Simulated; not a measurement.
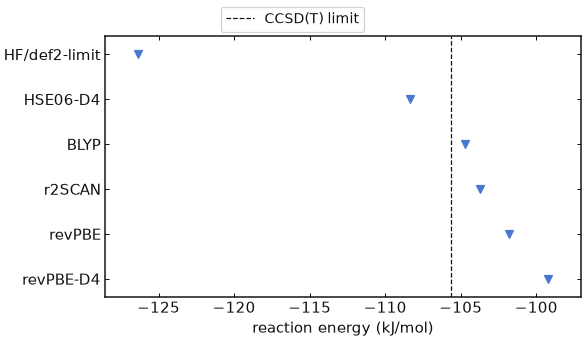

Electronic reaction energy of B₂SiH₆S (BB([SiH3])S) + ZnNH₃O ([NH2][Zn][OH]) → B₂SiNH₇ (BB(N)[SiH3]) + ZnH₂SO ([OH][Zn][SH]) (SMILES in brackets) at several levels (functionals in def2-TZVPP unless a basis is named), isolated molecules at PBE0-D4 triple-zeta geometries, minima by their frequencies, no zero-point or thermal terms. The line is frozen-core CCSD(T) at the basis limit (MP2 extrapolated from triple and quadruple zeta, plus CCSD(T) less MP2 in a smaller set). Choice of cores on heavy atoms: Zn/Cu 3s3p. No dispersion term is added to BLYP, r2SCAN and revPBE.

### What range do the values span, the line included?

From −126.4 kJ/mol (HF/def2-limit) to −99.2 kJ/mol (revPBE-D4).

### Give the values.

```tsv
level	kJ/mol	less CCSD(T) limit
HF/def2-limit	−126.4	−20.7
HSE06-D4	−108.3	−2.7
BLYP	−104.7	0.9
r2SCAN	−103.7	1.9
revPBE	−101.8	3.8
revPBE-D4	−99.2	6.4
CCSD(T) limit	−105.6	0.0
```

Caveats: no scalar relativity up to krypton.
